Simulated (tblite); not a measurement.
**Geometry relaxation of C₃₆Zn (part 1 of 3)**

- system: C₃₆Zn
- method: GFN2-xTB geometry optimisation, gas phase (tblite 0.8.0)

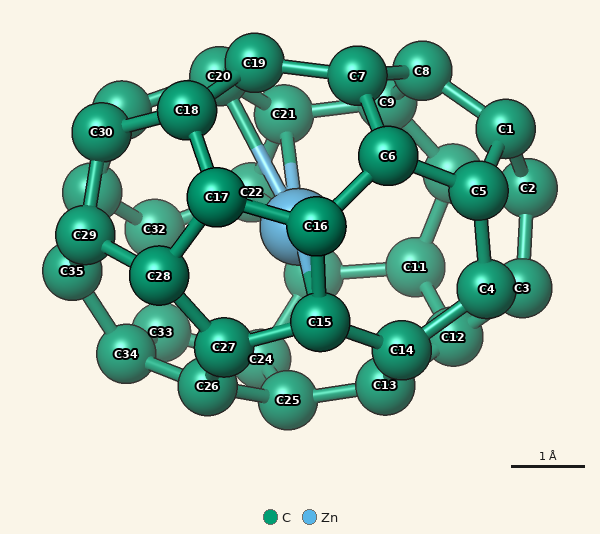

The starting structure (ball-and-stick view, seen at a tilt; atoms are numbered from 1 in the order of the input). Sticks mark near contacts. Bond lengths as drawn: C–C 1.43 to 1.45 Å and C–Zn 2.08 to 2.37 Å.

## Input
```
{"job": {"kind": "relax", "xc": "GFN2-xTB", "basis": "xTB"}, "charge": 0, "multiplicity": 1}
C     -0.586300     1.295600    -2.904300
C     -0.687000    -0.083100    -3.259500
C      0.626500    -0.661500    -3.123800
C      1.478800     0.329400    -2.546700
C      0.740200     1.548800    -2.440000
C      0.642600     2.215700    -1.178400
C     -0.744400     2.312300    -0.835500
C     -1.471900     1.536900    -1.800900
C     -2.015900     0.268800    -1.391800
C     -1.541100    -0.727400    -2.300300
C     -0.835500    -1.863600    -1.778400
C      0.530200    -1.759300    -2.215400
C      1.548100    -1.573000    -1.207100
C      2.060700    -0.244200    -1.359600
C      2.227100     0.590100    -0.197900
C      1.593000     1.870800    -0.140500
C      1.246900     2.133400     1.221500
C     -0.125600     2.389200     1.556100
C     -1.133000     2.185900     0.554800
C     -1.894300     1.036800     0.956400
C     -2.091200    -0.032600     0.017700
C     -1.858700    -1.388100     0.434100
C     -1.087400    -2.256800    -0.407600
C      0.028700    -2.714400     0.374300
C      1.313300    -2.105200     0.103600
C      1.674600    -1.345900     1.258300
C      2.142300     0.004200     1.105900
C      1.680500     1.017800     2.007000
C      0.652400     0.717600     2.951600
C     -0.458800     1.580900     2.687900
C     -1.563400     0.748600     2.313200
C     -1.480100    -1.667900     1.785800
C     -0.285400    -2.465600     1.744000
C      0.770700    -1.673900     2.314400
C      0.147300    -0.616800     3.055800
C     -1.240600    -0.590400     2.696600
Zn    -0.010500     0.009300    -0.050900
```

The first line tells a small driver script what to run in tblite; the rest is the geometry in Å.

Run as:
```bash
OMP_NUM_THREADS=2 python <driver script> task.json out
```

## Output
```
step      E/eV     max force
  0   -2094.25487    3.043
  1   -2094.85203    0.993
  2   -2094.94779    0.767
  3   -2095.04139    0.361
  4   -2095.06788    0.295
  5   -2095.08607    0.224
  6   -2095.09996    0.206
  7   -2095.11173    0.189
  8   -2095.11844    0.174
  9   -2095.12211    0.162
 10   -2095.12469    0.149
 11   -2095.12730    0.128
 12   -2095.12951    0.105
 13   -2095.13087    0.089
 14   -2095.13164    0.081
 15   -2095.13222    0.075
 16   -2095.13280    0.069
 17   -2095.13335    0.063
 18   -2095.13389    0.058
 19   -2095.13445    0.055
 20   -2095.13502    0.054
 21   -2095.13545    0.052
 22   -2095.13576    0.048
 23   -2095.13600    0.042
 24   -2095.13621    0.034
 25   -2095.13636    0.025
 26   -2095.13645    0.019
```

## Trajectory as extended XYZ (Å, eV, eV/Å), 22 of the 24 frames kept, from step=0 to step=26
```
37
Properties=species:S:1:pos:R:3:forces:R:3 step=0 energy=-2094.25487
C    -0.5863    1.2956   -2.9043   -1.0000   0.0090  -0.5220
C    -0.6870   -0.0831   -3.2595    0.9780  -0.0110  -0.5920
C     0.6265   -0.6615   -3.1238   -1.9190  -0.2920  -0.6520
C     1.4788    0.3294   -2.5467    0.7970   1.1590   0.6940
C     0.7402    1.5488   -2.4400    0.7650  -0.0960  -0.1310
C     0.6426    2.2157   -1.1784    1.4280   0.1110   0.4890
C    -0.7444    2.3123   -0.8355   -0.9080  -0.1370   1.9910
C    -1.4719    1.5369   -1.8009    0.5730   0.4120  -0.9980
C    -2.0159    0.2688   -1.3918   -0.3440  -0.5020  -0.2520
C    -1.5411   -0.7274   -2.3003   -0.3470  -0.0550   0.0500
C    -0.8355   -1.8636   -1.7784   -0.3350  -0.9580   1.8970
C     0.5302   -1.7593   -2.2154    0.4480  -0.5410  -0.0800
C     1.5481   -1.5730   -1.2071   -0.8870  -1.4810   0.7170
C     2.0607   -0.2442   -1.3596    0.5730   1.8360  -0.0300
C     2.2271    0.5901   -0.1979    0.3180  -0.9890  -1.6280
C     1.5930    1.8708   -0.1405   -0.8620   1.4340  -0.5630
C     1.2469    2.1334    1.2215   -0.3720   0.3170  -0.5820
C    -0.1256    2.3892    1.5561    0.1750   0.1330   0.4320
C    -1.1330    2.1859    0.5548    1.2590   0.9860  -1.7870
C    -1.8943    1.0368    0.9564   -1.3300  -0.0750   0.8890
C    -2.0912   -0.0326    0.0177   -1.0570   0.3580  -0.4270
C    -1.8587   -1.3881    0.4341   -0.7690  -0.4230   1.4380
C    -1.0874   -2.2568   -0.4076    1.1640  -0.0610  -2.8110
C     0.0287   -2.7144    0.3743   -0.0230  -0.5310   0.6480
C     1.3133   -2.1052    0.1036   -0.3320  -0.1110  -1.6660
C     1.6746   -1.3459    1.2583    1.1470   0.8780   0.6510
C     2.1423    0.0042    1.1059    0.3080  -0.6010   1.6230
C     1.6805    1.0178    2.0070    0.4040  -0.6230   0.3720
C     0.6524    0.7176    2.9516   -0.2850  -1.1050   0.5190
C    -0.4588    1.5809    2.6879   -0.0220   0.7570  -0.1140
C    -1.5634    0.7486    2.3132   -0.0300  -0.2330   0.2640
C    -1.4801   -1.6679    1.7858   -0.5070   0.8890   0.6550
C    -0.2854   -2.4656    1.7440    0.7020  -0.5270  -0.7750
C     0.7707   -1.6739    2.3144   -0.6760   0.4580   1.0220
C     0.1473   -0.6168    3.0558    1.7400   0.2540   0.1020
C    -1.2406   -0.5904    2.6966   -1.2230  -0.5120  -0.8720
Zn   -0.0105    0.0093   -0.0509    0.4480  -0.1300   0.0280
37
Properties=species:S:1:pos:R:3:forces:R:3 step=1 energy=-2094.85203
C    -0.6006    1.2957   -2.9117   -0.1240   0.3710  -0.3740
C    -0.6730   -0.0833   -3.2680   -0.4930  -0.0910  -0.0820
C     0.5991   -0.6657   -3.1332   -0.2730  -0.1900   0.4780
C     1.4901    0.3459   -2.5368    0.1000   0.6080  -0.0700
C     0.7512    1.5475   -2.4419    0.2770   0.0510   0.1290
C     0.6630    2.2173   -1.1714   -0.0980   0.4410  -0.1560
C    -0.7574    2.3104   -0.8071    0.4770  -0.1190  -0.3650
C    -1.4637    1.5428   -1.8152    0.3730   0.1300  -0.4980
C    -2.0208    0.2617   -1.3954   -0.0780  -0.3690  -0.6270
C    -1.5461   -0.7282   -2.2996   -0.2200  -0.1300   0.0200
C    -0.8403   -1.8773   -1.7513    0.2520  -0.0460  -0.4680
C     0.5366   -1.7670   -2.2166   -0.0550  -0.4890  -0.2840
C     1.5355   -1.5941   -1.1969   -0.2000   0.1300  -0.6500
C     2.0689   -0.2179   -1.3600    0.1550  -0.1090  -0.4170
C     2.2316    0.5759   -0.2212    0.0420   0.3830   0.2810
C     1.5807    1.8913   -0.1485    0.2950   0.0370  -0.0640
C     1.2415    2.1379    1.2132   -0.0460  -0.2680   0.0890
C    -0.1231    2.3911    1.5622    0.1440   0.1280   0.0160
C    -1.1150    2.1999    0.5293    0.1670   0.0360   0.4420
C    -1.9133    1.0357    0.9691   -0.8420   0.4200   0.3180
C    -2.1063   -0.0275    0.0116   -0.7200  -0.0820   0.2940
C    -1.8697   -1.3942    0.4546   -0.4630  -0.3160  -0.1420
C    -1.0708   -2.2577   -0.4478    0.0830  -0.0660   0.5810
C     0.0284   -2.7220    0.3835    0.2150  -0.2690  -0.1710
C     1.3085   -2.1068    0.0798   -0.2530  -0.0490   0.3290
C     1.6910   -1.3334    1.2676    0.1890  -0.3980   0.5590
C     2.1467   -0.0044    1.1291    0.5380   0.2080   0.2840
C     1.6863    1.0089    2.0124    0.0480   0.0450   0.2200
C     0.6483    0.7018    2.9590    0.0410   0.1630   0.0030
C    -0.4591    1.5917    2.6863    0.0020   0.0630   0.1660
C    -1.5638    0.7452    2.3169   -0.0500   0.1580  -0.1380
C    -1.4874   -1.6552    1.7952   -0.0710  -0.1010   0.1090
C    -0.2754   -2.4731    1.7330    0.1480   0.1210  -0.0520
C     0.7610   -1.6674    2.3290    0.4080  -0.0440  -0.1540
C     0.1722   -0.6132    3.0573   -0.2070  -0.1680   0.1390
C    -1.2581   -0.5977    2.6842   -0.0570  -0.0240   0.1460
Zn   -0.0041    0.0074   -0.0505    0.2930  -0.1640   0.1070
37
Properties=species:S:1:pos:R:3:forces:R:3 step=2 energy=-2094.94779
C    -0.6039    1.3009   -2.9178    0.1900   0.2290  -0.3870
C    -0.6785   -0.0845   -3.2700   -0.2460  -0.0760  -0.0650
C     0.5924   -0.6688   -3.1274   -0.2030   0.2240   0.2970
C     1.4927    0.3562   -2.5367   -0.0420   0.1050  -0.1830
C     0.7562    1.5480   -2.4403   -0.0320   0.2810   0.0260
C     0.6638    2.2236   -1.1729    0.0500   0.3570  -0.1770
C    -0.7520    2.3085   -0.8092    0.3110  -0.1260  -0.1470
C    -1.4576    1.5452   -1.8236    0.1460  -0.0470  -0.2450
C    -2.0224    0.2557   -1.4045   -0.1280  -0.0590  -0.1210
C    -1.5497   -0.7301   -2.2992   -0.0760  -0.2790  -0.0790
C    -0.8372   -1.8794   -1.7550    0.0080  -0.1880  -0.1170
C     0.5365   -1.7747   -2.2207   -0.0920  -0.3930  -0.2680
C     1.5314   -1.5945   -1.2049   -0.0710   0.0910  -0.1930
C     2.0719   -0.2167   -1.3659    0.1320  -0.0430  -0.1240
C     2.2327    0.5798   -0.2197    0.0410   0.1460   0.1730
C     1.5835    1.8939   -0.1503    0.2570   0.0430   0.0670
C     1.2403    2.1346    1.2136    0.0480  -0.1970  -0.0010
C    -0.1208    2.3931    1.5631    0.1170   0.0620   0.0630
C    -1.1108    2.2019    0.5328    0.0320  -0.0730   0.1430
C    -1.9271    1.0415    0.9749   -0.6820   0.3420   0.0730
C    -2.1179   -0.0281    0.0151   -0.5550  -0.0100   0.0670
C    -1.8773   -1.3992    0.4548   -0.3550  -0.1750  -0.0940
C    -1.0679   -2.2587   -0.4439    0.0170   0.0300   0.1980
C     0.0314   -2.7266    0.3821    0.0860  -0.1960  -0.0450
C     1.3045   -2.1076    0.0820    0.0020   0.1830   0.0470
C     1.6954   -1.3376    1.2764    0.2970  -0.1980   0.2250
C     2.1547   -0.0024    1.1355    0.4460   0.0570   0.1630
C     1.6875    1.0086    2.0160    0.0490   0.0470   0.1680
C     0.6485    0.7024    2.9598   -0.0530   0.0920   0.0200
C    -0.4591    1.5937    2.6884   -0.0210   0.0010   0.1430
C    -1.5646    0.7471    2.3154    0.0100   0.1230   0.0020
C    -1.4891   -1.6553    1.7977    0.0400  -0.2320  -0.0130
C    -0.2723   -2.4722    1.7311    0.0410   0.1420   0.0480
C     0.7657   -1.6673    2.3284    0.1830  -0.0790  -0.0220
C     0.1719   -0.6152    3.0594   -0.2430  -0.0760   0.0740
C    -1.2607   -0.5988    2.6849    0.0720   0.0680   0.1650
Zn    0.0007    0.0050   -0.0490    0.2260  -0.1780   0.1200
37
Properties=species:S:1:pos:R:3:forces:R:3 step=3 energy=-2095.04139
C    -0.6018    1.3110   -2.9339    0.1890  -0.0260  -0.1670
C    -0.6875   -0.0876   -3.2742    0.0460   0.0780  -0.0440
C     0.5790   -0.6644   -3.1161   -0.0200   0.3450   0.0860
C     1.4944    0.3675   -2.5410   -0.1810  -0.2360  -0.0800
C     0.7596    1.5567   -2.4387   -0.1200   0.2630  -0.2150
C     0.6681    2.2384   -1.1783    0.2800   0.1900  -0.0190
C    -0.7410    2.3034   -0.8116    0.0020  -0.1640   0.0450
C    -1.4485    1.5460   -1.8378   -0.0060  -0.2290   0.0890
C    -2.0278    0.2496   -1.4141   -0.0740   0.1470   0.2150
C    -1.5547   -0.7398   -2.3013   -0.0160  -0.1530  -0.0090
C    -0.8357   -1.8879   -1.7576   -0.1820  -0.2250   0.0280
C     0.5344   -1.7921   -2.2314    0.0150  -0.0850  -0.1030
C     1.5252   -1.5945   -1.2144    0.0220   0.0970   0.0430
C     2.0787   -0.2142   -1.3732   -0.0320   0.0410   0.0780
C     2.2351    0.5849   -0.2163    0.0650  -0.1300   0.0480
C     1.5915    1.8992   -0.1503    0.1310   0.0270   0.0240
C     1.2404    2.1272    1.2128    0.0780  -0.0290   0.0070
C    -0.1156    2.3963    1.5662   -0.0020  -0.0650   0.0170
C    -1.1052    2.2026    0.5362   -0.0850  -0.2270  -0.1390
C    -1.9582    1.0551    0.9820   -0.3020   0.1050  -0.1070
C    -2.1435   -0.0282    0.0185   -0.2520   0.0900  -0.0610
C    -1.8939   -1.4083    0.4545   -0.1120   0.0570   0.0160
C    -1.0637   -2.2585   -0.4403   -0.0910   0.0600  -0.0050
C     0.0357   -2.7361    0.3810   -0.0070   0.0510   0.0860
C     1.3016   -2.1028    0.0819    0.1300   0.2950  -0.0090
C     1.7089   -1.3447    1.2896    0.2950   0.0580  -0.1700
C     2.1735   -0.0004    1.1471    0.2320  -0.0650   0.0440
C     1.6905    1.0087    2.0239    0.0710  -0.0520   0.0510
C     0.6465    0.7037    2.9618   -0.0830  -0.0340   0.0440
C    -0.4597    1.5962    2.6938   -0.0040  -0.0180   0.0230
C    -1.5648    0.7515    2.3150   -0.0500   0.0100   0.0260
C    -1.4898   -1.6609    1.7999    0.0780  -0.0830  -0.0580
C    -0.2680   -2.4682    1.7301   -0.0240   0.0530   0.0250
C     0.7730   -1.6689    2.3290   -0.0710  -0.0160   0.1470
C     0.1673   -0.6182    3.0630   -0.0800   0.0370  -0.0550
C    -1.2622   -0.5983    2.6888    0.0460   0.0230  -0.0350
Zn    0.0111   -0.0021   -0.0444    0.1130  -0.1900   0.1380
37
Properties=species:S:1:pos:R:3:forces:R:3 step=4 energy=-2095.06788
C    -0.5991    1.3143   -2.9423    0.0520  -0.0430   0.0120
C    -0.6904   -0.0872   -3.2765    0.0750   0.0690  -0.0080
C     0.5737   -0.6583   -3.1103    0.0280   0.1680   0.0110
C     1.4922    0.3690   -2.5433   -0.1790  -0.1270   0.0240
C     0.7599    1.5634   -2.4419   -0.0240   0.1670  -0.2030
C     0.6745    2.2470   -1.1801    0.1920   0.0670  -0.0520
C    -0.7369    2.2986   -0.8120   -0.0120  -0.1590   0.0460
C    -1.4447    1.5427   -1.8419    0.0350  -0.2070   0.1470
C    -2.0308    0.2489   -1.4154   -0.0260   0.0740   0.2100
C    -1.5573   -0.7451   -2.3017    0.0100  -0.0030   0.0410
C    -0.8377   -1.8944   -1.7590   -0.1580  -0.1630   0.0340
C     0.5343   -1.7997   -2.2368    0.0150   0.0630  -0.0080
C     1.5230   -1.5928   -1.2184    0.0140   0.0590   0.0810
C     2.0805   -0.2125   -1.3753   -0.0970   0.0550   0.0890
C     2.2371    0.5849   -0.2142    0.0850  -0.1270   0.0070
C     1.5965    1.9017   -0.1505    0.0980  -0.0320   0.0320
C     1.2415    2.1241    1.2129    0.0630  -0.0020   0.0250
C    -0.1138    2.3965    1.5675   -0.0520  -0.1220  -0.0450
C    -1.1041    2.1992    0.5356   -0.0780  -0.2460  -0.1430
C    -1.9747    1.0618    0.9835   -0.1010  -0.0270  -0.0890
C    -2.1573   -0.0268    0.0193   -0.1340   0.0820  -0.0430
C    -1.9019   -1.4108    0.4547   -0.0110   0.1460   0.0350
C    -1.0635   -2.2578   -0.4381   -0.0950   0.0670  -0.0730
C     0.0375   -2.7386    0.3819    0.0040   0.1670   0.0710
C     1.3019   -2.0967    0.0825    0.0750   0.2470  -0.0400
C     1.7185   -1.3465    1.2922    0.1390   0.0800  -0.1000
C     2.1843   -0.0005    1.1524    0.1400  -0.0510  -0.0160
C     1.6928    1.0077    2.0277    0.0410  -0.0540   0.0120
C     0.6446    0.7035    2.9633   -0.0120  -0.0320   0.0150
C    -0.4599    1.5971    2.6961   -0.0420  -0.0440  -0.0510
C    -1.5660    0.7533    2.3148   -0.0780  -0.0320  -0.0080
C    -1.4892   -1.6634    1.8002    0.0310   0.0100  -0.0680
C    -0.2665   -2.4662    1.7296   -0.0060   0.0320   0.0490
C     0.7747   -1.6694    2.3317   -0.0210   0.0050   0.0550
C     0.1649   -0.6188    3.0635   -0.0110   0.0480  -0.0890
C    -1.2626   -0.5982    2.6891   -0.0190   0.0440  -0.1050
Zn    0.0170   -0.0079   -0.0404    0.0570  -0.1820   0.1440
37
Properties=species:S:1:pos:R:3:forces:R:3 step=5 energy=-2095.08607
C    -0.5974    1.3162   -2.9472   -0.0570  -0.0240   0.1100
C    -0.6916   -0.0857   -3.2782    0.0320   0.0300   0.0420
C     0.5706   -0.6525   -3.1057    0.0190  -0.0380  -0.0390
C     1.4876    0.3693   -2.5438   -0.0960   0.0320   0.1060
C     0.7606    1.5705   -2.4476    0.0540   0.0810  -0.1190
C     0.6816    2.2541   -1.1828    0.0900  -0.0470  -0.0330
C    -0.7337    2.2923   -0.8121    0.0500  -0.1340   0.0140
C    -1.4406    1.5370   -1.8424    0.0650  -0.1150   0.1420
C    -2.0331    0.2488   -1.4134    0.0130  -0.0300   0.1110
C    -1.5591   -0.7480   -2.3008    0.0360   0.0820   0.0710
C    -0.8414   -1.9015   -1.7602   -0.0730  -0.0330  -0.0360
C     0.5344   -1.8036   -2.2404   -0.0180   0.1220   0.0810
C     1.5214   -1.5905   -1.2206   -0.0090   0.0410   0.0150
C     2.0796   -0.2105   -1.3758   -0.1140   0.0460   0.0480
C     2.2403    0.5832   -0.2124    0.0950  -0.0410  -0.0090
C     1.6020    1.9024   -0.1502    0.0320  -0.0570  -0.0020
C     1.2432    2.1217    1.2138    0.0240  -0.0050   0.0130
C    -0.1137    2.3941    1.5670   -0.0620  -0.1550  -0.0900
C    -1.1047    2.1922    0.5333   -0.0220  -0.2020  -0.0860
C    -1.9878    1.0656    0.9835    0.0300  -0.1110  -0.0500
C    -2.1695   -0.0245    0.0197   -0.0710   0.0320   0.0140
C    -1.9076   -1.4097    0.4554    0.0570   0.1540  -0.0040
C    -1.0651   -2.2561   -0.4373   -0.0620   0.0600  -0.0420
C     0.0392   -2.7369    0.3834   -0.0080   0.2230   0.0250
C     1.3028   -2.0884    0.0828   -0.0340   0.1390  -0.0020
C     1.7269   -1.3468    1.2932    0.0130   0.0780   0.0070
C     2.1945   -0.0010    1.1557    0.0650  -0.0160  -0.0130
C     1.6951    1.0060    2.0305    0.0260  -0.0360  -0.0270
C     0.6437    0.7032    2.9644    0.0280  -0.0130  -0.0170
C    -0.4610    1.5968    2.6965   -0.0590  -0.0630  -0.0980
C    -1.5686    0.7538    2.3140   -0.0890  -0.0300  -0.0380
C    -1.4885   -1.6646    1.7992   -0.0130   0.0780  -0.0370
C    -0.2652   -2.4641    1.7303    0.0150   0.0130   0.0190
C     0.7765   -1.6697    2.3337    0.0360   0.0400  -0.0110
C     0.1630   -0.6186    3.0621    0.0360   0.0330  -0.1000
C    -1.2637   -0.5973    2.6872   -0.0440   0.0290  -0.1130
Zn    0.0221   -0.0155   -0.0348    0.0140  -0.1640   0.1480
```

The GFN2-xTB geometry optimisation behind this (37 atoms in its input) took 1.1 s (wall time) on 2 threads of Arm Neoverse V2, with a peak memory of 0.15 GiB. The host was shared, so the time is rough.
